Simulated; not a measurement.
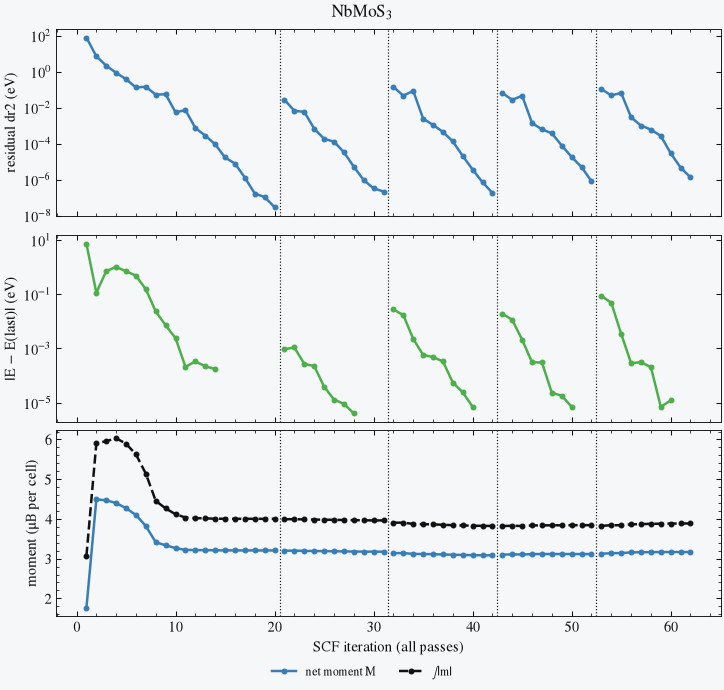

The plot shows the SCF iterations of a calculation: density residual dr2, distance of the Harris–Foulkes energy from its last value in each pass, magnetic moments. Each stretch between dotted lines is the SCF of one geometry step of a relaxation. Energy differences below 3 × 10⁻⁶ eV aren't drawn. dr2 is the charge part; the magnetisation has a residual of its own.

The run: NbMoS₃ (P1, 10 atoms in the cell), by DFT PBE, scalar-relativistic, plane waves, PAW; cutoff 420 eV, 4×4×2 k-mesh, Gaussian smearing of 0.1 eV, collinear spins.

How did this run end?

Answer. It did not finish: the time limit cut it off after 62 iterations in all. There are 5 passes, of 20, 11, 11, 10 and 10 iterations. In pass 5, the residual is still falling at the last step (down to 1.3 × 10⁻⁶). The program keeps the magnetisation out of the quasi-Newton mixer until iteration 5 and then restarts the mixer with it.

How do the moments develop?

Answer. The net moment goes from 1.8 to 3.2 μB per cell, with excursions between 1.8 and 4.5 on the way, though in an unconverged run this needn't be final.

The PBE cell relaxation behind this (10 atoms in its input) was stopped at its time limit after 4.7 min of wall time on one thread of AMD EPYC 7B13 (Zen 3), with a peak memory of 0.81 GiB. The host was shared, so the time is rough. The program was a development build.
